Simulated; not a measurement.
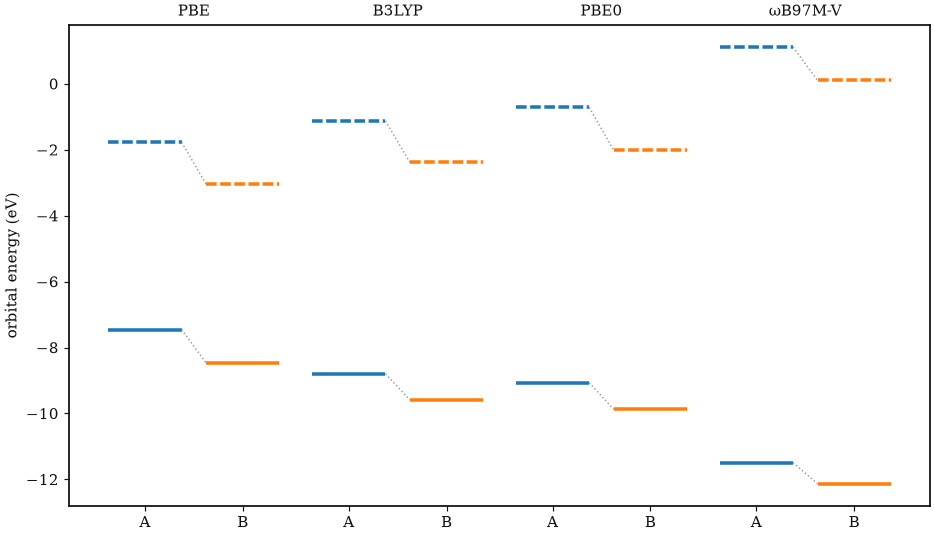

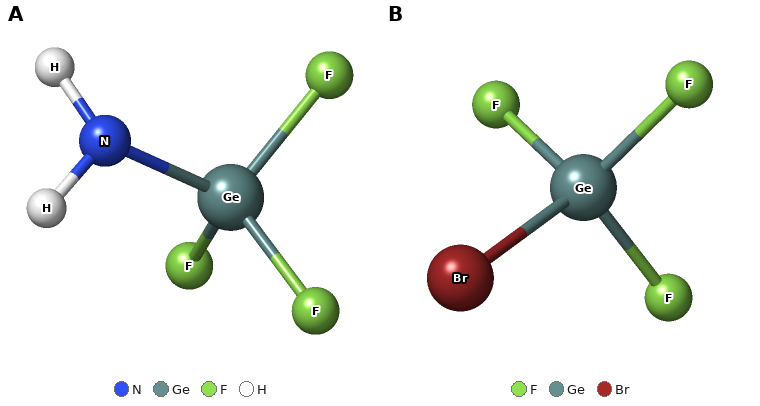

One change: A, GeNH₂F₃ (SMILES [NH2][Ge]([F])([F])[F]), becomes B, GeBrF₃ (SMILES [F][Ge]([F])([F])[Br]). NH₂ on Ge is replaced by Br. HOMO (solid) and LUMO (dashed) computed in def2-TZVPP at PBE0-D4/def2-TZVP geometries, both minima by their frequencies, gas phase. Empty levels above zero depend strongly on the basis.

Question: What does the change do to HOMO and LUMO?

Answer: PBE: the HOMO falls by 1.01 eV, the LUMO falls by 1.28 eV, and the separation goes from 5.68 to 5.42 eV. B3LYP: the HOMO falls by 0.79 eV, the LUMO falls by 1.26 eV, and the separation goes from 7.67 to 7.21 eV. PBE0: the HOMO falls by 0.81 eV, the LUMO falls by 1.31 eV, and the separation goes from 8.35 to 7.86 eV. ωB97M-V: the HOMO falls by 0.64 eV, the LUMO falls by 1.01 eV, and the separation goes from 12.61 to 12.24 eV.

Question: Do the functionals agree on the effect?

Answer: They agree on the direction for both levels; the HOMO shift lies between −1.01 and −0.64 eV and the LUMO shift between −1.31 and −1.01 eV, while the separations themselves differ by up to 6.9 eV between functionals.
